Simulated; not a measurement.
**Two runs on C2H7GaO**

System: C2H7GaO.
Method of run A: RKS wB97M-V/def2-SVP.

The geometry comes from this level: PBE0-D4/def2-TZVP. Text and figures count atoms from 1; the logs count them from 0 in places.

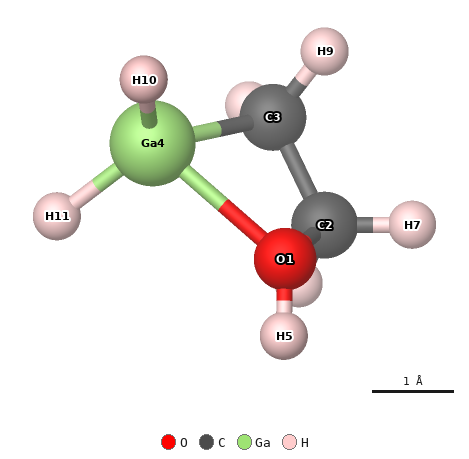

Figure 1. The structure (ball-and-stick view, seen at a tilt; atoms are numbered from 1 in the order of the input). Sticks mark near contacts.

Input, run A:
```yaml
crystal:
  periodic: [false, false, false]
  atoms:
    - {symbol: O, position_ang: [-1.283549, 0.347205, 0.013824]}
    - {symbol: C, position_ang: [-0.037883, 1.021174, 0.374060]}
    - {symbol: C, position_ang: [1.038853, 0.191469, -0.284397]}
    - {symbol: Ga, position_ang: [-0.093230, -1.466783, -0.420601]}
    - {symbol: H, position_ang: [-1.971474, 0.498632, 0.668075]}
    - {symbol: H, position_ang: [0.062026, 1.013310, 1.462909]}
    - {symbol: H, position_ang: [-0.106534, 2.057835, 0.031678]}
    - {symbol: H, position_ang: [1.930275, 0.102208, 0.335725]}
    - {symbol: H, position_ang: [1.324746, 0.584657, -1.260323]}
    - {symbol: H, position_ang: [-0.581206, -2.018772, -1.808460]}
    - {symbol: H, position_ang: [-0.282016, -2.330925, 0.887520]}
basis:
  gaussian: {orbitals: def2-SVP}
hamiltonian: {xc: {name: wB97M-V}}
output: {orbitals: {seedname: orbitals}}
```

Hardware: 4 CPU threads, shared host.

Output (run A):
```
Functional definition: wB97M-V
  parameter omega = 0.3/bohr
  parameter cx = 0.15
  parameter cx01 = 1.007
  parameter cx10 = 0.259
  parameter css00 = 0.443
  parameter css04 = -1.437
  parameter css10 = -4.535
  parameter css20 = -3.390
  parameter css43 = 4.278
  parameter cos00 = 1.000
  parameter cos10 = 1.358
  parameter cos20 = 2.924
  parameter cos21 = -8.812
  parameter cos60 = -1.390
  parameter cos61 = 9.142
  parameter b = 6.0
  parameter c = 0.01
  gx(w, u) = 1 - cx + cx01*u + cx10*w
  gss(w, u) = css00 + css04*u^4 + css10*w + css20*w^2 + css43*w^4*u^3
  gos(w, u) = cos00 + cos10*w + (cos20 + cos21*u)*w^2 + (cos60 + cos61*u)*w^6
  exchange = spin_sum(e_x_unif_sr(omega)*gx(b97_w, b97_u_x)) + cx*exact_x_sr(omega) + exact_x_lr(omega)
  correlation = spin_sum(e_c_pw_mod_same_spin*gss(b97_w, b97_u_same))
      + integral(e_c_pw_mod_opposite_spin*gos(b97_w_opposite, b97_u_opposite)) + vv10(b, c)
1247 factors; their error is unknown
302 factors; integrals over basis functions are off by at most 5.7e-6 eV
mean field evaluation 1: about -56593.8396 eV, gradient 4.4e1 eV
mean field evaluation 2: about -56594.7906 eV, gradient 4.1e1 eV
mean field evaluation 4: about -56597.7975 eV, gradient 1.9e0 eV
mean field evaluation 8: about -56597.8074 eV, gradient 1.0e-1 eV
mean field evaluation 16: about -56597.8823 eV, gradient 9.2e-5 eV
mean field -56597.88230202 eV, -2079.9338111768 hartree, gradient 2.8e-5 eV, S^2 0.000000; 0 other end points of the search recorded, 0 dependent functions left out
reference -56597.88235054 eV, -2079.9338129598 hartree; 29, 29 occupied and 80, 80 virtual orbitals, 1247 factors
Total energy: -56597.88235054 eV, -2079.9338129598 hartree
```

For run B the input was changed thus:
```diff
-  gaussian: {orbitals: def2-SVP}
+  gaussian: {orbitals: "def2-QZVPP.json"}
```

How does run B compare with run A?

The total energy of run B is 302.9 kcal/mol lower, which measures the change of settings and not a stability. The HOMO goes from −9.41 to −9.48 eV. The LUMO goes from 1.58 to 0.79 eV. The basis functions go from 109 to 470.

Output (run B):
```
Functional definition: wB97M-V
  parameter omega = 0.3/bohr
  parameter cx = 0.15
  parameter cx01 = 1.007
  parameter cx10 = 0.259
  parameter css00 = 0.443
  parameter css04 = -1.437
  parameter css10 = -4.535
  parameter css20 = -3.390
  parameter css43 = 4.278
  parameter cos00 = 1.000
  parameter cos10 = 1.358
  parameter cos20 = 2.924
  parameter cos21 = -8.812
  parameter cos60 = -1.390
  parameter cos61 = 9.142
  parameter b = 6.0
  parameter c = 0.01
  gx(w, u) = 1 - cx + cx01*u + cx10*w
  gss(w, u) = css00 + css04*u^4 + css10*w + css20*w^2 + css43*w^4*u^3
  gos(w, u) = cos00 + cos10*w + (cos20 + cos21*u)*w^2 + (cos60 + cos61*u)*w^6
  exchange = spin_sum(e_x_unif_sr(omega)*gx(b97_w, b97_u_x)) + cx*exact_x_sr(omega) + exact_x_lr(omega)
  correlation = spin_sum(e_c_pw_mod_same_spin*gss(b97_w, b97_u_same))
      + integral(e_c_pw_mod_opposite_spin*gos(b97_w_opposite, b97_u_opposite)) + vv10(b, c)
1545 factors; their error is unknown
381 factors; integrals over basis functions are off by at most 7.9e-6 eV
mean field evaluation 1: about -56604.8476 eV, gradient 5.7e1 eV
mean field evaluation 2: about -56605.5258 eV, gradient 5.8e1 eV
mean field evaluation 4: about -56610.9162 eV, gradient 2.8e0 eV
mean field evaluation 8: about -56610.9342 eV, gradient 9.3e-2 eV
mean field evaluation 16: about -56611.0169 eV, gradient 1.1e-4 eV
mean field -56611.01686008 eV, -2080.4164972825 hartree, gradient 4.1e-5 eV, S^2 0.000000; 0 other end points of the search recorded, 0 dependent functions left out
reference -56611.01692899 eV, -2080.4164998150 hartree; 29, 29 occupied and 441, 441 virtual orbitals, 1545 factors
Total energy: -56611.01692899 eV, -2080.4164998150 hartree
```

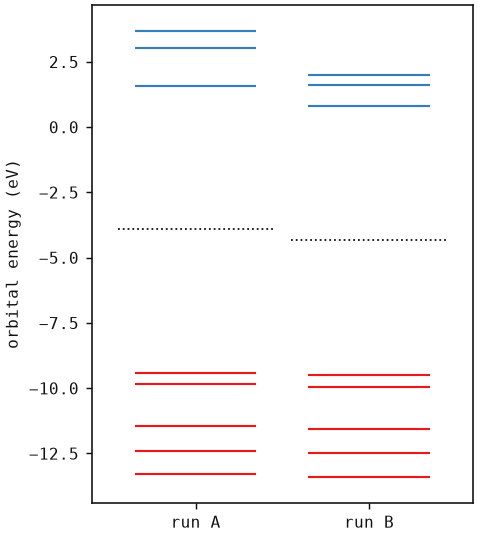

Figure 2. The five highest filled and three lowest empty orbital energies of the two runs; the dotted lines part filled from empty levels. The HOMO–LUMO gap is 11.00 eV in run A and 10.27 eV in run B.

The two runs side by side:

```csv
quantity,run A,run B
outcome,converged,converged
total energy (hartree),−2079.933813,−2080.416500
HOMO (eV),−9.41,−9.48
LUMO (eV),1.58,0.79
basis functions,109,470
wall time (shared host),12 s,59 s
```

Hardware used for the timed run behind this: 4 threads of Intel Xeon Platinum 8488C. The machine was shared, and the program was a development build.
